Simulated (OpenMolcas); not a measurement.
# CH5AsSi (SMILES C1[SiH2][AsH]1): a chain of runs, part 2 of 3

OpenMolcas 26.06. Earlier steps stand in the parts before.

**5. An energy scan at SC-NEVPT2(2,2)/ANO-RCC-VDZP (DKH2, RICD fitting, pt2 variant SC-NEVPT2) (run 4)**

step4.input

```
>>> COPY $CurrDir/step2.RasOrb $Project.RasOrb
>>> ForEach K in (1, 2, 3, 4, 5, 6, 7, 8, 9)

&GATEWAY
  Coord=$CurrDir/point$K.xyz
  Basis=ANO-RCC-VDZP
  Group=NoSym
  RICD

&SEWARD

&RASSCF
  FileOrb=$Project.RasOrb
  Spin=1
  Nactel=2 0 0
  Inactive=28
  Ras2=2
  OrbListing=Nothing
  OrbAppear=Compact

&CASPT2
  SC-NEVPT2
  Frozen=15
>>> EndDo
```

Run with:

```
$ export MOLCAS_MEM=1860
$ pymolcas step4.input > step4.log
```

Log:

```text
--- Start Module: gateway ---

                                              &GATEWAY

                       available to each process: 1.9 GB of memory, 1 thread

++    Symmetry information:
      ---------------------

                    Character Table for C1

                             E
                    a        1  x, y, xy, Rz, z, xz, Ry, yz, Rx, I
--

++    Basis set information:
      ----------------------

      Basis set label: C.ANO-RCC...3S2P1D.

      Electronic valence basis set:
      ------------------
      Associated Effective Charge   6.000000 au
      Associated Actual Charge      6.000000 au
      Nuclear Model: Point charge

      Shell  nPrim  nBasis  Cartesian Spherical Contaminant
         s      14       3        X
         p       9       2        X
         d       4       1                 X

      Basis set label: SI.ANO-RCC...4S3P1D.

      Electronic valence basis set:
      ------------------
      Associated Effective Charge  14.000000 au
      Associated Actual Charge     14.000000 au
      Nuclear Model: Point charge

      Shell  nPrim  nBasis  Cartesian Spherical Contaminant
         s      17       4        X
         p      12       3        X
         d       5       1                 X

      Basis set label: AS.ANO-RCC...5S4P2D.

      Electronic valence basis set:
      ------------------
      Associated Effective Charge  33.000000 au
      Associated Actual Charge     33.000000 au
      Nuclear Model: Point charge

      Shell  nPrim  nBasis  Cartesian Spherical Contaminant
         s      20       5        X
         p      17       4        X
         d      11       2                 X

      Basis set label: H.ANO-RCC...2S1P.

      Electronic valence basis set:
      ------------------
      Associated Effective Charge   1.000000 au
      Associated Actual Charge      1.000000 au
      Nuclear Model: Point charge

      Shell  nPrim  nBasis  Cartesian Spherical Contaminant
         s       8       2        X
         p       4       1        X
--

++    Molecular structure info:
      -------------------------

                    ************************************************
                    **** Cartesian Coordinates / bohr, angstrom ****
                    ************************************************

     Center  Label                x              y              z                     x              y              z
        1      C1              -1.436224      -0.068310      -1.264387             -0.760017      -0.036148      -0.669085
        2      SI2              1.356980       1.150941       0.420681              0.718083       0.609052       0.222615
        3      AS3             -0.997430      -2.223731       1.916400             -0.527817      -1.176748       1.014115
[... 4 lines of this table left out ...]
        8      H8               0.828991      -4.031632       0.609465              0.438683      -2.133448       0.322515

                    ***************************************
                    *    InterNuclear Distances / bohr    *
                    ***************************************

               1 C1            2 SI2           3 AS3           4 H4            5 H5            6 H6
    1 C1       0.000000
    2 SI2      3.482531        0.000000
    3 AS3      3.867272        4.378223        0.000000
    4 H4       1.844373        4.706270        4.932558        0.000000
    5 H5       2.052230        4.803076        4.972267        3.247367        0.000000
    6 H6       5.380472        2.796254        6.226241        6.904415        5.781681        0.000000
    7 H7       5.396538        2.794167        6.254404        5.819239        7.073976        4.684239
    8 H8       4.934617        5.212819        2.883122        5.059685        6.682674        7.741682

               7 H7            8 H8
    7 H7       0.000000
    8 H8       5.774704        0.000000

                    *******************************************
                    *    InterNuclear Distances / angstrom    *
                    *******************************************

               1 C1            2 SI2           3 AS3           4 H4            5 H5            6 H6
    1 C1       0.000000
    2 SI2      1.842876        0.000000
    3 AS3      2.046472        2.316856        0.000000
    4 H4       0.976000        2.490451        2.610197        0.000000
    5 H5       1.085993        2.541679        2.631210        1.718432        0.000000
    6 H6       2.847223        1.479714        3.294785        3.653659        3.059534        0.000000
    7 H7       2.855725        1.478609        3.309688        3.079409        3.743387        2.478793
    8 H8       2.611287        2.758505        1.525683        2.677470        3.536319        4.096722

               7 H7            8 H8
    7 H7       0.000000
    8 H8       3.055842        0.000000

                    **************************************
                    *    Valence Bond Angles / degree    *
                    **************************************
                          Atom centers                 Phi
                      4 H4       1 C1       5 H5       112.79
                      6 H6       2 SI2      7 H7       113.84
--

            Nuclear Potential Energy            246.20502905 au

--- Stop Module: gateway /rc=_RC_ALL_IS_WELL_ ---
--- Module gateway spent 4 seconds ---

--- Start Module: seward ---

                                              &SEWARD

                       available to each process: 1.9 GB of memory, 1 thread

[... 122 lines left out ...]
                                         RASSCF iterations: Energy and convergence statistics
[... 23 lines left out ...]
      conf/sym  11     Coeff  Weight
[... 24 lines left out ...]
      Final state energy(ies):
[... 99 lines left out ...]
      Spin density orbitals for root   1 are written to the SPDORB.1 file
[... 93 lines left out ...]
      Reference energy:       -2589.2681482552
[... 16 lines left out ...]
      Total energy:           -2589.6298046916
[... 297 lines left out ...]
      Convergence after 10 iterations
[... 16 lines left out ...]
      Natural orbitals and occupation numbers for root  1
[... 23 lines left out ...]
::    RASSCF root number  1 Total energy:  -2589.27938248
[... 108 lines left out ...]
 ###    WARNING: User changed nr of frozen orbitals.                         ###
[... 84 lines left out ...]
      Total energy:           -2589.6408982362
[... 15 lines left out ...]
      Reference weight:           0.85982
[... 304 lines left out ...]
      Note: transformation to natural orbitals
[... 12 lines left out ...]
      *                                                    Final results                                                     *
[... 20 lines left out ...]
      Von Neumann Entropy (Root   1) =  0.09170
[... 153 lines left out ...]
      Imaginary shift                            0.00
[... 40 lines left out ...]
      Reference weight:           0.85903
[... 27 lines left out ...]
::    SC-NEVPT2 Root  1     Total energy:  -2589.63594076
[... 292 lines left out ...]
      printout of CI-coefficients larger than  0.05 for root  1
[... 12 lines left out ...]
++    Final optimization conditions:
[... 46 lines left out ...]
      Dipole Moment (debye):
[... 142 lines left out ...]
 Compute H0 matrices for state    1
[... 29 lines left out ...]
  FINAL SC-NEVPT2 RESULT:
[... 222 lines left out ...]
      Nuclear repulsion energy =  243.38956525
[... 91 lines left out ...]
      energy=   -2589.219074
[... 15 lines left out ...]
      RASSCF energy for state  1                  -2589.21907446
[... 108 lines left out ...]
      Natural orbitals for root   1 are written to the RASORB.1 file
[... 92 lines left out ...]
  FINAL PC-NEVPT2 RESULT:
[... 15 lines left out ...]
      Reference energy:       -2589.2190744609
[... 288 lines left out ...]
                                         RASSCF iterations: Energy and convergence statistics
[... 23 lines left out ...]
      conf/sym  11     Coeff  Weight
[... 24 lines left out ...]
      Final state energy(ies):
[... 99 lines left out ...]
      Spin density orbitals for root   1 are written to the SPDORB.1 file
[... 93 lines left out ...]
      Reference energy:       -2589.1798202189
[... 16 lines left out ...]
      Total energy:           -2589.5365486208
[... 296 lines left out ...]
      Convergence after 11 iterations
[... 16 lines left out ...]
      Natural orbitals and occupation numbers for root  1
[... 23 lines left out ...]
::    RASSCF root number  1 Total energy:  -2589.14717686
[... 108 lines left out ...]
 ###    WARNING: User changed nr of frozen orbitals.                         ###
[... 84 lines left out ...]
      Total energy:           -2589.5013188842
[... 15 lines left out ...]
      Reference weight:           0.85740
[... 302 lines left out ...]
      Note: transformation to natural orbitals
[... 12 lines left out ...]
      *                                                    Final results                                                     *
[... 20 lines left out ...]
      Von Neumann Entropy (Root   1) =  0.83312
[... 153 lines left out ...]
      Imaginary shift                            0.00
[... 40 lines left out ...]
      Reference weight:           0.85794
[... 27 lines left out ...]
::    SC-NEVPT2 Root  1     Total energy:  -2589.47686888
[... 291 lines left out ...]
      printout of CI-coefficients larger than  0.05 for root  1
[... 12 lines left out ...]
++    Final optimization conditions:
[... 46 lines left out ...]
      Dipole Moment (debye):
[... 22 lines left out ...]
                   C1       SI2      AS3      H4       H5       H6       H7       H8
      Nuclear      6.0000  14.0000  33.0000   1.0000   1.0000   1.0000   1.0000   1.0000
      Electronic  -6.4756 -13.4312 -32.9585  -1.0047  -0.8803  -1.1135  -1.1050  -1.0314

      Total       -0.4756   0.5688   0.0415  -0.0047   0.1197  -0.1135  -0.1050  -0.0314
--

      Natural Bond Order analysis for root number:  1

++    Natural Bond Order analysis
      ---------------------------
      Based on LoProp computed density
      -------------------------------------------------------------------------------------
      Atom A       Atom B       Bond Order
      -------------------------------------------------------------------------------------
      NBO located      0.998 non-bonded electrons on atom C1
      NBO located      1.004 non-bonded electrons on atom SI2
      NBO located      1.000 non-bonded electrons on atom SI2
      NBO located      0.999 non-bonded electrons on atom SI2
      NBO located      1.000 non-bonded electrons on atom SI2
      NBO located      0.999 non-bonded electrons on atom SI2
      NBO located      0.997 non-bonded electrons on atom AS3
      NBO located      1.001 non-bonded electrons on atom AS3
      NBO located      0.999 non-bonded electrons on atom AS3
      NBO located      1.001 non-bonded electrons on atom AS3
      NBO located      0.999 non-bonded electrons on atom AS3
      NBO located      1.000 non-bonded electrons on atom AS3
      NBO located      1.000 non-bonded electrons on atom AS3
      NBO located      1.000 non-bonded electrons on atom AS3
      NBO located      1.000 non-bonded electrons on atom AS3
      NBO located      1.000 non-bonded electrons on atom AS3
      NBO located      1.000 non-bonded electrons on atom AS3
      NBO located      1.000 non-bonded electrons on atom AS3
      NBO located      1.000 non-bonded electrons on atom AS3
      NBO located      1.000 non-bonded electrons on atom AS3
      The remaining   11.381 electrons are to be considered as diffuse
--

--

      Average orbitals are written to the RASORB file
      Natural orbitals for root   1 are written to the RASORB.1 file
      Spin density orbitals for root   1 are written to the SPDORB.1 file

--- Stop Module: rasscf /rc=_RC_ALL_IS_WELL_ ---
--- Module rasscf spent 5 seconds ---

--- Start Module: caspt2 ---

                                              &CASPT2

                       available to each process: 1.9 GB of memory, 1 thread

 ###############################################################################
 ###    WARNING: User changed nr of frozen orbitals.                         ###
 ###############################################################################

++    Wave function specifications:
      -----------------------------

      Number of closed shell electrons          26
      Number of electrons in active shells       2
      Max number of holes in RAS1 space          0
      Max number of electrons in RAS3 space      0
      Number of inactive orbitals               13
      Number of active orbitals                  2
      Number of secondary orbitals              54
      Spin quantum number                      0.0
      State symmetry                             1
      Number of CSFs                             3
      Number of CASSCF root(s) available         1
      NEVPT2 state passed to geometry opt.       1
      A file JOBMIX will be created
      This is a CASSCF or RASSCF reference function
--

++    Orbital specifications:
      -----------------------

      Symmetry species                           1
                                                 a
      Frozen orbitals                           15
      Inactive orbitals                         13
      Active orbitals                            2
      Secondary orbitals                        54
      Deleted orbitals                           0
      Number of basis functions                 84
--

++    NEVPT2 specifications:
      ----------------------

      Type of calculation                        SS-NEVPT2
      Internal contraction for energies          partially and strongly contracted
                                                 (PC-NEVPT2 and SC-NEVPT2)
      Denominator threshold for SC-NEVPT2        1.00E-09
      Fock operator                              state-specific
      0th-order Hamiltonian                      DYALL
      IPEA shift                                 0.00
      Real shift                                 0.00
      Imaginary shift                            0.00
      The input orbitals will be transformed to quasi-canonical
--

--------------------------------------------------------------------------------
 Estimated memory requirements:
  POLY3 :                   250070
  RHS:                      539314
  SIGMA :                   520270
  PRPCTL:                        0
 Available workspace:    232486788

++ NEVPT2 computation for group   1

********************************************************************************
 Multi-State initialization phase begins for group   1
--------------------------------------------------------------------------------
********************************************************************************
 Compute H0 matrices for state    1
--------------------------------------------------------------------------------
--------------------------------------------------------------------------------
 H0 matrices have been computed.

********************************************************************************
  NEVPT2 EQUATION SOLUTION
--------------------------------------------------------------------------------

  Total nr of NEVPT2 parameters:
   Before reduction:      353210
   After  reduction:      345339

 Variance of |WF0>:       0.9087170368
-----------------------------------------------------------------------------------------------------------------------------

  FINAL PC-NEVPT2 RESULT:

      Reference energy:       -2589.1162158691
      E2 (Non-variational):      -0.3499051664
      E2 (Variational):          -0.3499051664
      Total energy:           -2589.4661210355
      Residual norm:              0.0000000000
      Reference weight:           0.85860

      Contributions to the PC-NEVPT2 correlation energy
      Active & Virtual Only:         -0.0001646614
      One Inactive Excited:          -0.0436582533
      Two Inactive Excited:          -0.3060822516

  FINAL SC-NEVPT2 RESULT:

      Reference energy:       -2589.1162158691
      E2 (Non-variational):      -0.3498489033
      E2 (Variational):          -0.3498489033
      Total energy:           -2589.4660647724
      Residual norm:              0.0000000000
      Reference weight:           0.85874

      Contributions to the SC-NEVPT2 correlation energy
      Active & Virtual only:         -0.0001646831
      One Inactive Excited:          -0.0436039533
      Two Inactive Excited:          -0.3060802669

   (Skip denominator check etc. with SC-NEVPT2 wavefunction)

   (Skipping property calculation,
    use PROP keyword to activate)
--

  Total SC-NEVPT2 energies:
::    SC-NEVPT2 Root  1     Total energy:  -2589.46606477

  A NEW JOBIPH FILE NAMED 'JOBMIX' IS PREPARED.
********************************************************************************
--- Stop Module: caspt2 /rc=_RC_ALL_IS_WELL_ ---
--- Module caspt2 spent 1 second ---

>>> END FOREACH

.##################.
.# Happy landing! #.
.##################.

    Timing: Wall=130.79 User=117.15 System=9.91
```

Run time: 2.2 min. Hardware: 1 thread of Intel Xeon Platinum 8259CL at 2.50GHz (Skylake/Cascade Lake), shared host; peak memory 0.25 GiB.

The scan, from its lowest point:

```csv
H4–C1 (Å),energy (kJ/mol)
0.976,29.0
1.084,0.0
1.193,12.9
1.355,69.0
1.572,164.7
1.843,273.8
2.168,366.6
2.602,430.5
3.252,458.9
```

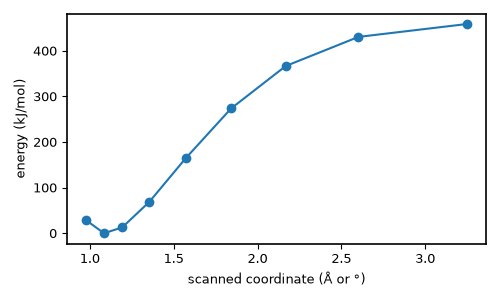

Energy along the scan.

[end of part 2 of 3]
